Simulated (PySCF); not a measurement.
# Run report: C₆H₁₄S, spin–spin coupling calculation

C₆H₁₄S (2-(ethylthio)butane), SMILES CCS[C@H](C)CC, computed with PBE0/6-31G indirect spin-spin coupling, non-relativistic, gas phase (PySCF 2.14.0).

The geometry comes from this level: GFN2-xTB. It belongs to a series of runs on one base structure; here: PBE0/6-31G; aux def2-universal-jkfit; damp 0.2. Figures and captions count atoms from 1; the log counts them from 0 in places.

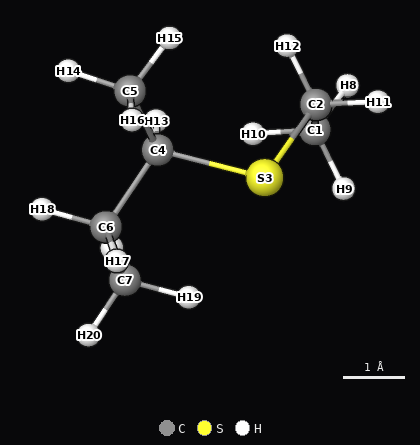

Fig. 1: The input geometry (ball-and-stick view, seen at an oblique angle; atoms are numbered from 1 in the order of the input). Bond lengths as drawn: C–C 1.52 to 1.53 Å, C–H 1.09 Å and C–S 1.83 to 1.85 Å.

**The input**
```
{"job": {"kind": "j", "xc": "PBE0", "basis": "6-31G", "scf": {"aux": "def2-universal-jkfit", "damp": 0.2}}, "charge": 0, "multiplicity": 1}
C     -2.206151    -1.367508    -0.416513
C     -2.093458     0.113196    -0.727233
S     -0.420090     0.582908    -1.284875
C      0.466649     0.671155     0.330860
C      0.452860     2.105776     0.834214
C      1.884058     0.134300     0.159734
C      1.904674    -1.359323    -0.137448
H     -3.224270    -1.611388    -0.118354
H     -1.948966    -1.954593    -1.294703
H     -1.535022    -1.649475     0.392501
H     -2.749207     0.386528    -1.552934
H     -2.340027     0.728622     0.138121
H     -0.092042     0.027108     1.014321
H      0.912197     2.166663     1.819532
H     -0.567003     2.478782     0.905469
H      1.004811     2.746968     0.150669
H      2.369600     0.676797    -0.654006
H      2.444025     0.333870     1.077509
H      1.337693    -1.568247    -1.041280
H      2.924892    -1.705316    -0.282254
H      1.465857    -1.919880     0.686196
```

The first line tells a small driver script what to run in PySCF; the rest is the geometry in Å.

Run on 1 CPU thread, shared host.

Launched with:
```bash
OMP_NUM_THREADS=1 python <driver script> task.json out
```

**The program's output**
```
final grid: 154208 points
cycle   1  E = -634.6795054718  dE =  5.185e-01  |g| = 4.106e-01  |ddm| = 3.923e+00
cycle   2  E = -634.6827142941  dE = -3.209e-03  |g| = 4.069e-01  |ddm| = 9.648e-01
cycle   3  E = -634.7281974695  dE = -4.548e-02  |g| = 1.794e-02  |ddm| = 4.332e-01
cycle   4  E = -634.7282523342  dE = -5.486e-05  |g| = 1.222e-02  |ddm| = 5.651e-02
cycle   5  E = -634.7282993440  dE = -4.701e-05  |g| = 1.779e-03  |ddm| = 2.153e-02
cycle   6  E = -634.7283000283  dE = -6.843e-07  |g| = 7.702e-04  |ddm| = 2.746e-03
cycle   7  E = -634.7283001907  dE = -1.624e-07  |g| = 1.063e-04  |ddm| = 1.173e-03
cycle   8  E = -634.7283001940  dE = -3.306e-09  |g| = 3.145e-05  |ddm| = 2.071e-04
cycle   9  E = -634.7283001942  dE = -2.583e-10  |g| = 7.460e-06  |ddm| = 4.224e-05
converged SCF energy = -634.7283001942

Indirect spin-spin couplings (Hz)
  i      j    bonds     total        FC       PSO       DSO        SD
  0 C    1 C    1     43.611    43.759    -0.350     0.202         -
  0 C    2 S    2      1.519     1.637    -0.120     0.002         -
  0 C    3 C    3      0.293     0.290    -0.018     0.020         -
  0 C    7 H    1    137.585   135.671     1.164     0.749         -
  0 C    8 H    1    146.403   144.596     1.016     0.791         -
  0 C    9 H    1    142.399   140.484     1.083     0.832         -
  0 C   10 H    2     -4.212    -4.181     0.132    -0.163         -
  0 C   11 H    2     -2.633    -2.621     0.137    -0.149         -
  0 C   15 H    5      0.168     0.323     0.094    -0.248         -
  0 C   17 H    5     -0.161    -0.062     0.075    -0.174         -
  0 C   20 H    6      0.311     0.236    -0.064     0.139         -
  1 C    2 S    1    -10.286   -11.454     1.122     0.046         -
  1 C    3 C    2     -0.449    -0.487    -0.002     0.040         -
  1 C    4 C    3     -0.143    -0.160     0.023    -0.006         -
  1 C    5 C    3      2.329     2.391    -0.011    -0.051         -
  1 C    7 H    2     -2.891    -3.016     0.245    -0.119         -
  1 C    8 H    2     -6.639    -6.651     0.095    -0.084         -
  1 C    9 H    2     -6.599    -6.629     0.100    -0.071         -
  1 C   10 H    1    154.681   153.011     0.648     1.022         -
  1 C   11 H    1    153.478   151.751     0.659     1.068         -
  1 C   12 H    3      5.275     4.985    -0.095     0.384         -
  1 C   13 H    4     -0.457    -0.341     0.078    -0.195         -
  1 C   15 H    4     -0.253    -0.110     0.062    -0.204         -
  1 C   16 H    4     -0.370    -0.148     0.077    -0.298         -
  1 C   17 H    4      0.748     0.910     0.103    -0.265         -
  2 S    3 C    1     -9.270   -10.277     0.951     0.056         -
  2 S    4 C    2      2.719     2.866    -0.151     0.005         -
  2 S    5 C    2      3.947     3.947    -0.009     0.009         -
  2 S    6 C    3      1.108     1.181    -0.079     0.005         -
  2 S    7 H    3      3.616     3.860    -0.139    -0.105         -
  2 S    8 H    3      0.489     0.513    -0.042     0.018         -
  2 S    9 H    3      0.672     0.729    -0.067     0.011         -
  2 S   10 H    2      5.052     4.782     0.278    -0.009         -
  2 S   11 H    2     -0.188    -0.271     0.096    -0.013         -
  2 S   12 H    2     -0.253    -0.373     0.107     0.012         -
  2 S   13 H    3      4.217     4.435    -0.112    -0.106         -
  2 S   14 H    3      0.518     0.631    -0.139     0.026         -
  2 S   15 H    3      0.646     0.666    -0.039     0.019         -
  2 S   16 H    3      1.588     1.334     0.208     0.045         -
  2 S   17 H    3      4.589     4.668     0.024    -0.103         -
  2 S   18 H    4     -0.292    -0.402     0.008     0.102         -
  3 C    4 C    1     45.625    45.824    -0.445     0.245         -
  3 C    5 C    1     47.013    47.317    -0.580     0.276         -
  3 C    6 C    2     -1.588    -1.503    -0.127     0.042         -
  3 C    7 H    4     -0.370    -0.242     0.044    -0.171         -
  3 C    8 H    4     -0.186    -0.094     0.003    -0.095         -
  3 C   10 H    3      7.497     7.787     0.067    -0.358         -
  3 C   11 H    3      3.966     3.762    -0.096     0.299         -
  3 C   12 H    1    156.570   154.751     0.431     1.387         -
  3 C   13 H    2     -2.421    -2.586     0.166    -0.001         -
  3 C   14 H    2     -5.778    -5.822     0.020     0.024         -
  3 C   15 H    2     -6.543    -6.611     0.039     0.030         -
  3 C   16 H    2     -6.414    -6.529     0.017     0.097         -
  3 C   17 H    2     -1.909    -2.103     0.124     0.070         -
  3 C   18 H    3      3.046     2.945    -0.065     0.166         -
  3 C   19 H    3     11.561    11.764     0.129    -0.332         -
  3 C   20 H    3      2.588     2.507    -0.069     0.150         -
  4 C    5 C    2      0.229     0.344    -0.141     0.026         -
  4 C    6 C    3      3.968     4.022     0.006    -0.060         -
  4 C   10 H    4     -0.411    -0.275     0.080    -0.215         -
  4 C   11 H    4      0.160     0.008    -0.060     0.212         -
  4 C   12 H    2     -3.048    -3.070     0.053    -0.031         -
  4 C   13 H    1    137.657   135.730     1.106     0.821         -
  4 C   14 H    1    143.658   141.747     1.057     0.854         -
  4 C   15 H    1    146.829   145.012     0.963     0.854         -
  4 C   16 H    3      1.656     1.620    -0.001     0.037         -
  4 C   17 H    3      2.700     2.584    -0.005     0.121         -
  4 C   18 H    4     -0.637    -0.494     0.110    -0.254         -
  4 C   19 H    4      0.338     0.472     0.139    -0.273         -
  4 C   20 H    4     -0.422    -0.335     0.097    -0.184         -
  5 C    6 C    1     45.624    45.553    -0.129     0.201         -
  5 C   10 H    4      0.340     0.561     0.107    -0.328         -
  5 C   11 H    4     -0.503    -0.382     0.069    -0.189         -
  5 C   12 H    2     -4.625    -4.732     0.055     0.051         -
  5 C   13 H    3      1.515     1.459    -0.013     0.069         -
  5 C   14 H    3      9.285     9.528     0.133    -0.375         -
  5 C   15 H    3      3.088     3.003    -0.028     0.113         -
  5 C   16 H    1    149.641   147.693     0.866     1.083         -
  5 C   17 H    1    147.785   145.813     0.926     1.046         -
  5 C   18 H    2     -5.816    -5.938     0.176    -0.054         -
  5 C   19 H    2     -3.797    -3.836     0.168    -0.129         -
  5 C   20 H    2     -4.945    -4.982     0.134    -0.097         -
  6 C    9 H    6      0.259     0.106    -0.093     0.245         -
  6 C   12 H    3      3.283     3.112    -0.002     0.174         -
  6 C   13 H    4     -0.195    -0.105     0.096    -0.186         -
  6 C   14 H    4      1.242     1.403     0.133    -0.295         -
  6 C   15 H    4     -0.386    -0.278     0.120    -0.228         -
  6 C   16 H    2     -4.910    -4.969     0.179    -0.120         -
  6 C   17 H    2     -4.908    -4.910     0.146    -0.144         -
  6 C   18 H    1    144.662   142.842     0.979     0.840         -
  6 C   19 H    1    139.492   137.539     1.198     0.755         -
  6 C   20 H    1    140.017   138.038     1.169     0.811         -
  7 H    8 H    2    -19.600   -18.229     1.049    -2.420         -
  7 H    9 H    2    -19.588   -18.295     0.996    -2.289         -
  7 H   10 H    3      3.087     3.381     0.132    -0.425         -
  7 H   11 H    3      2.403     2.669     0.086    -0.351         -
  7 H   13 H    6     -0.336     0.091     0.275    -0.701         -
  7 H   14 H    6     -0.241    -0.010     0.140    -0.371         -
  7 H   15 H    6     -0.552     0.064     0.372    -0.988         -
  7 H   16 H    6     -0.614     0.048     0.401    -1.063         -
  7 H   17 H    6     -0.490     0.020     0.350    -0.861         -
  7 H   18 H    7     -0.265     0.038     0.188    -0.491         -
  7 H   19 H    7     -0.503     0.015     0.345    -0.863         -
  8 H    9 H    2    -19.386   -18.189     0.923    -2.120         -
  8 H   10 H    3      4.173     4.350     0.086    -0.263         -
  8 H   11 H    3     12.432    14.126     0.931    -2.626         -
  8 H   13 H    6     -0.578     0.005     0.363    -0.946         -
  8 H   14 H    6     -0.518     0.039     0.301    -0.858         -
  8 H   15 H    6     -0.663     0.005     0.335    -1.004         -
  8 H   16 H    6     -0.432    -0.012     0.182    -0.602         -
  8 H   17 H    6     -0.505    -0.003     0.326    -0.828         -
  8 H   18 H    7      0.876     0.036    -0.565     1.406         -
  8 H   19 H    7     -0.240     0.005     0.152    -0.397         -
  8 H   20 H    7      0.205    -0.008    -0.180     0.393         -
  9 H   10 H    3     13.215    14.921     0.928    -2.634         -
  9 H   11 H    3      4.084     4.256     0.022    -0.194         -
  9 H   12 H    5      1.770    -0.273    -1.328     3.370         -
  9 H   15 H    6     -0.462     0.066     0.324    -0.852         -
  9 H   16 H    6     -0.371     0.037     0.258    -0.666         -
  9 H   18 H    7      0.813     0.066    -0.541     1.288         -
  9 H   19 H    7     -0.166     0.055     0.160    -0.381         -
  9 H   20 H    7      1.214     0.080    -0.739     1.873         -
 10 H   11 H    2    -19.272   -18.343     0.870    -1.799         -
 10 H   12 H    4     -1.530    -0.654     0.392    -1.267         -
 10 H   13 H    5     -0.442     0.312     0.428    -1.182         -
 10 H   15 H    5     -0.571     0.066     0.242    -0.879         -
 10 H   16 H    5     -0.860    -0.005     0.317    -1.172         -
 10 H   18 H    6     -0.477    -0.012     0.115    -0.580         -
 10 H   19 H    6     -0.714    -0.028     0.368    -1.054         -
 10 H   20 H    6     -0.593    -0.007     0.299    -0.885         -
 11 H   12 H    4      0.611    -0.593    -0.839     2.043         -
 11 H   13 H    5      0.442     0.547     0.089    -0.194         -
 11 H   14 H    5      1.540     0.037    -0.926     2.430         -
 11 H   15 H    5     -0.180     0.105     0.147    -0.432         -
 11 H   16 H    5     -0.751    -0.025     0.362    -1.089         -
 11 H   17 H    5     -0.491    -0.054     0.322    -0.759         -
 11 H   18 H    6     -0.543    -0.027     0.194    -0.710         -
 11 H   19 H    6     -0.638     0.002     0.391    -1.031         -
 11 H   20 H    6     -0.200    -0.013     0.096    -0.284         -
 12 H   13 H    3      3.076     3.120    -0.049     0.005         -
 12 H   14 H    3      3.650     3.633    -0.060     0.078         -
 12 H   15 H    3     11.813    13.359     0.912    -2.458         -
 12 H   16 H    3     10.795    12.259     0.924    -2.389         -
 12 H   17 H    3      2.223     2.354     0.071    -0.202         -
 12 H   18 H    4     -0.237    -0.324    -0.124     0.210         -
 12 H   19 H    4     -1.058    -0.292     0.522    -1.289         -
 12 H   20 H    4      0.670    -0.404    -0.822     1.896         -
 13 H   14 H    2    -19.180   -17.938     0.965    -2.207         -
 13 H   15 H    2    -18.966   -17.719     0.974    -2.221         -
 13 H   16 H    4     -0.637    -0.260     0.234    -0.612         -
 13 H   17 H    4      0.619    -0.229    -0.720     1.569         -
 13 H   18 H    5     -0.570     0.067     0.478    -1.115         -
 13 H   19 H    5     -0.465    -0.023     0.365    -0.807         -
 14 H   15 H    2    -19.765   -18.614     0.925    -2.076         -
 14 H   16 H    4     -1.328    -0.502     0.538    -1.364         -
 14 H   17 H    4     -0.678     0.154     0.552    -1.383         -
 14 H   18 H    5     -0.785    -0.121     0.416    -1.081         -
 14 H   19 H    5     -0.395     0.328     0.534    -1.258         -
 14 H   20 H    5     -0.605    -0.119     0.369    -0.855         -
 15 H   16 H    4      0.456    -0.381    -0.628     1.466         -
 15 H   17 H    4     -0.323    -0.283    -0.030    -0.010         -
 15 H   18 H    5     -0.480     0.007     0.318    -0.805         -
 15 H   19 H    5     -0.541    -0.095     0.384    -0.830         -
 15 H   20 H    5     -0.547     0.075     0.482    -1.104         -
 16 H   17 H    2    -19.352   -18.508     0.858    -1.702         -
 16 H   18 H    3      3.443     3.561     0.026    -0.144         -
 16 H   19 H    3      3.663     3.852     0.028    -0.217         -
 16 H   20 H    3     12.333    13.960     0.984    -2.611         -
 17 H   18 H    3     12.075    13.695     0.973    -2.593         -
 17 H   19 H    3      2.746     3.060     0.076    -0.390         -
 17 H   20 H    3      4.064     4.288     0.024    -0.248         -
 18 H   19 H    2    -19.895   -18.605     0.975    -2.265         -
 18 H   20 H    2    -18.855   -17.671     0.900    -2.084         -
 19 H   20 H    2    -19.409   -18.056     1.014    -2.367         -
```

**Results in brief**

| quantity | value |
| --- | --- |
| outcome | converged |
| total energy | −634.728300 hartree |
| HOMO | −6.05 eV |
| LUMO | 1.69 eV |
| dipole moment | 1.90 D |
| wall time | 49 s |
| peak memory | 1.1 GiB |

Settings chosen away from the usual ones: PBE0/6-31G; aux def2-universal-jkfit; damp 0.2.
